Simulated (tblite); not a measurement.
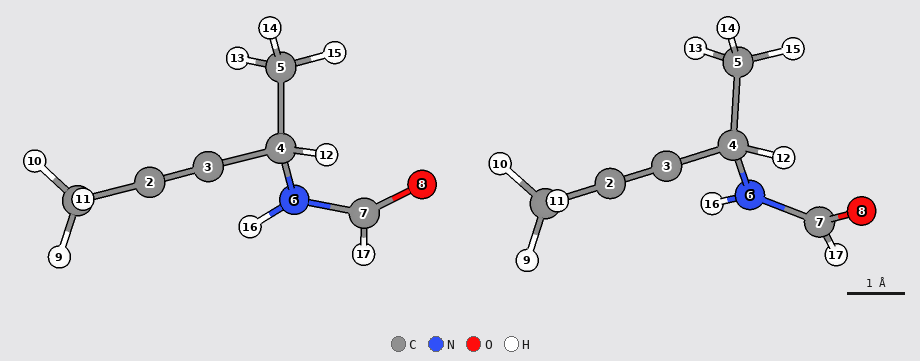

Two geometries of C6H9NO (charge +1, multiplicity 2), drawn at one scale. One is the start of a relaxation, the other its converged end. Style: ball-and-stick. Shown at a tilt.

Theory: GFN2-xTB geometry optimisation, gas phase in tblite 0.8.0. 

Question: Which geometry has the lower energy?

Answer: The right one is the relaxed one. Over 113 geometry steps the energy falls by 0.277 eV. The atom that moves furthest after the best rigid fit is the O atom (0.98 Å). Largest moves by element: O 0.98 Å, H 0.71 Å, C 0.31 Å, N 0.26 Å. Near-neighbour distances that change, for instance: C–C 1.483 → 1.422 Å, C–N 1.362 → 1.331 Å, C–C 1.188 → 1.219 Å, C–H 1.108 → 1.138 Å. Among the angles between lasting bonds that change: N–C–H 108.5° → 99.2°, C–N–C 122.5° → 114.4°, C–N–H 119.4° → 124.4°. Groups turn about C–N by about 30°.

Time and hardware: the GFN2-xTB geometry optimisation behind this (17 atoms in its input) took 0.71 s on one thread of Intel Xeon Platinum 8488C, with a peak memory of 0.18 GiB. The host was shared, so the time is rough.
